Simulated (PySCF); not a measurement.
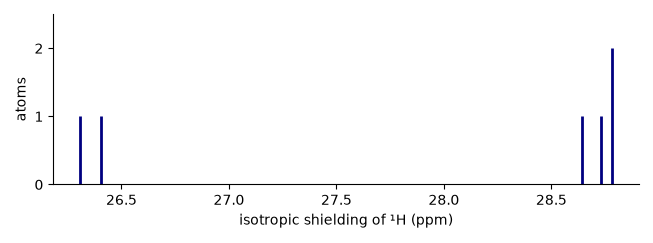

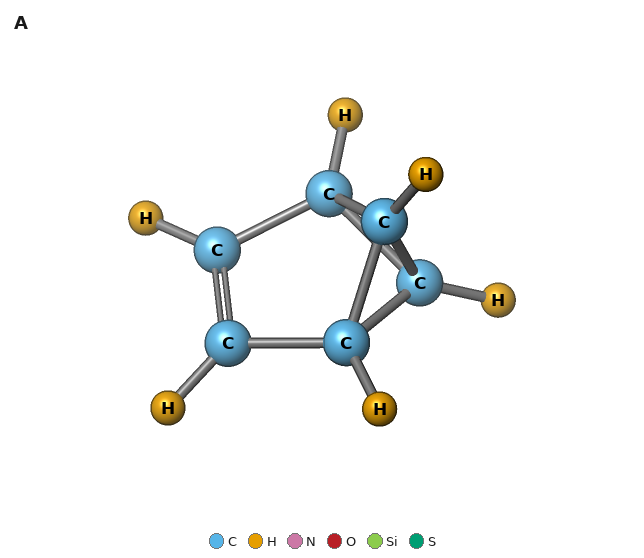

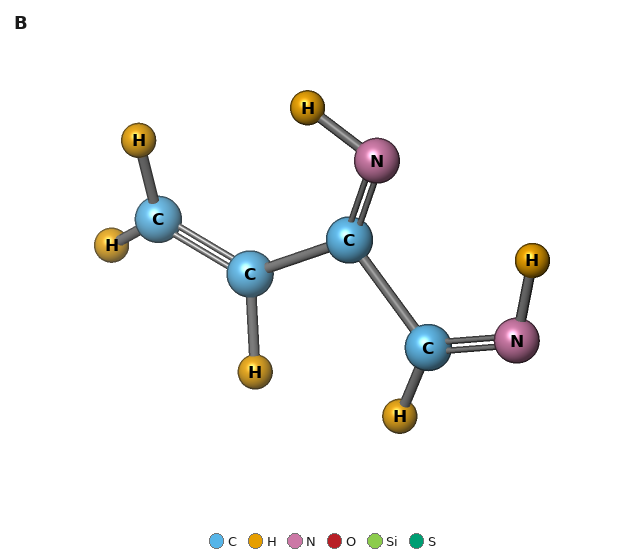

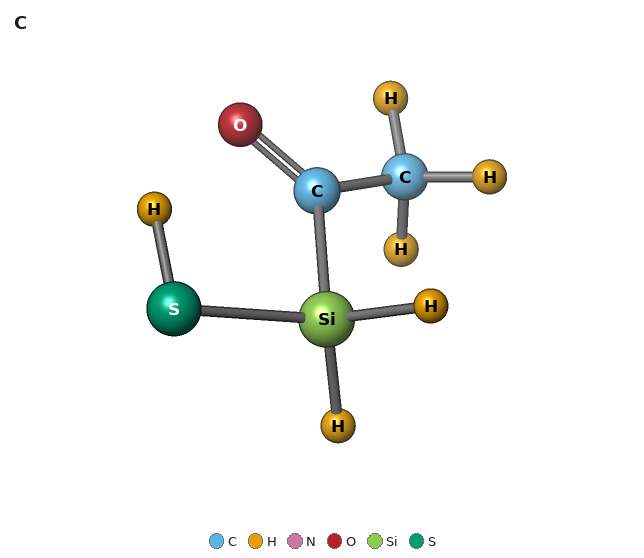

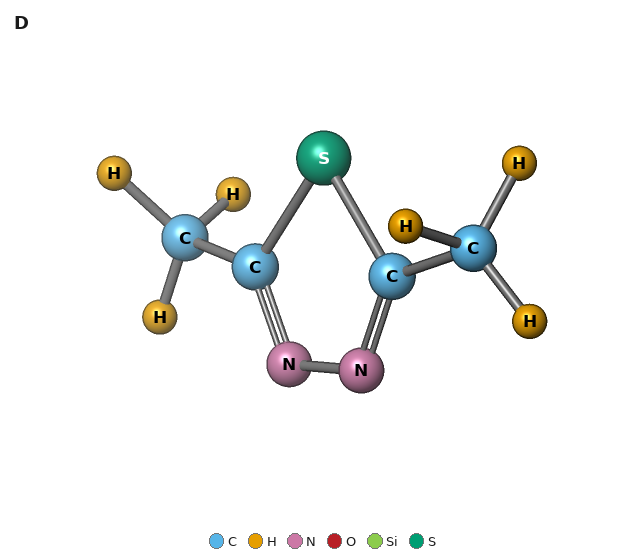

The sticks are computed shieldings of one of the molecules, for one fixed geometry (PBE0-D3(BJ)/def2-SVP) with near-equal lines merged to their mean. Low shielding means a high chemical shift. Method: GIAO PBE0/pcSseg-1 NMR shielding, non-relativistic, gas phase (PySCF 2.14.0).

**Match the spectrum to a structure.**

C, `CC(=O)[SiH2]S`. Its 6 H atoms give lines at 26.31, 26.40, 28.64, 28.73, 28.78 (2 atoms) ppm.

Run times: 4 timed runs behind this (PBE0/pcSseg-1 NMR shielding; inputs of 11 to 13 atoms) took 15 to 37 s of wall time each, on one thread of Arm Neoverse N1 or Intel Xeon at 2.7 GHz. The hosts were shared with other jobs, which can slow a run.
